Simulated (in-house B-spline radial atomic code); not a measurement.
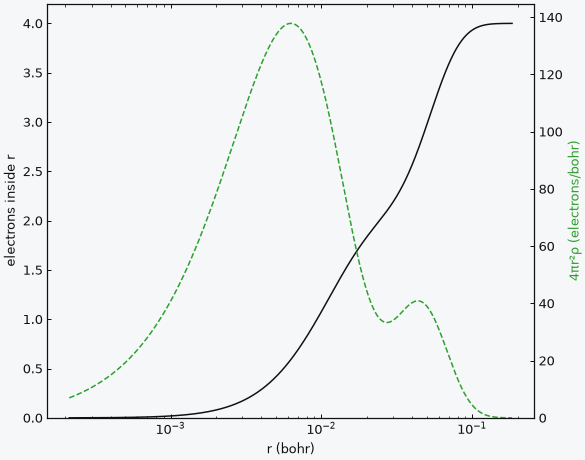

The plutonium ion Pu⁹⁰⁺; electrons: [He] 2s2. Theory: scalar-relativistic (spin-free one-electron X2C) BHandHLYP, spin-polarised, spherical fractional occupations, Fermi nucleus, basis-set limit (computed with an in-house B-spline radial code). Radial functions and radii carry no picture-change correction.

The plot shows the number of electrons inside radius r (solid) and the radial density 4πr²ρ (dashed).

Describe it and give its main numbers.

The count levels off at 4 electrons. Half of them lie within 0.0243 bohr, 90 % within 0.0706 bohr and 99 % within 0.108 bohr. The radial density has a minimum at 0.027 bohr, where the count stands at 2.1; this parts the shells that the density resolves.

The calculation behind this took 0.18 s on one thread (processor not recorded).
